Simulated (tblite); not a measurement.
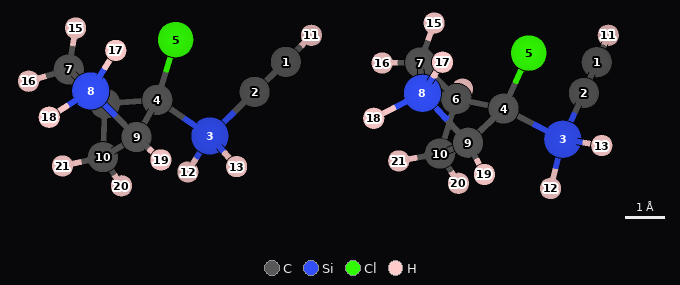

Two geometries of C7H11ClSi2, drawn at one scale. One is the start of a relaxation, the other its converged end. Style: ball-and-stick. Shown at a tilt.

Theory: GFN2-xTB geometry optimisation, gas phase in tblite. 

Q: Which geometry has the lower energy?

A: The right one is the relaxed one. After 133 geometry steps the energy has fallen by 64.7 kJ/mol. The atom that moves furthest after the best rigid fit is an H atom (1.38 Å). By element the largest moves are H 1.38 Å, C 0.91 Å, Cl 0.69 Å, Si 0.52 Å. Among the contacts that change: Cl–Si 2.852 → 3.045 Å, C–C 1.480 → 1.538 Å, C–Si 1.789 → 1.847 Å, C–Cl 1.757 → 1.798 Å. Bond angles that change, for instance: Si–C–C 106.2° → 118.3°, Si–C–Cl 114.9° → 104.0°, C–C–H 108.9° → 116.4°. Among other motions, torsion angles change about C–Si by about 40°. The run took 2.7 s on 1 thread of Arm Neoverse N1, on a shared host.
